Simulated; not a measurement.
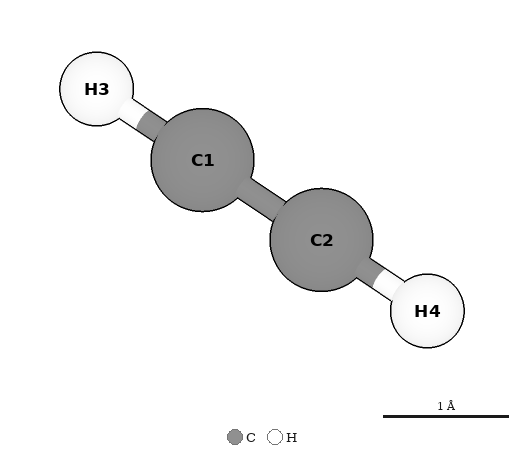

The atoms are numbered. The geometry was computed by an optimisation with PBE0-D4/def2-TZVP. No frequency run is at hand to confirm it as a minimum.

What are the angles C2–C1–H3?

| angle | degrees |
| --- | --- |
| C2–C1–H3 | 180.0 |

Run time: the PBE0-D4/def2-TZVP relaxation behind this (4 atoms in its input) took 1.3 s on 4 threads of Arm Neoverse V1. The host was shared, and the program was a development build.
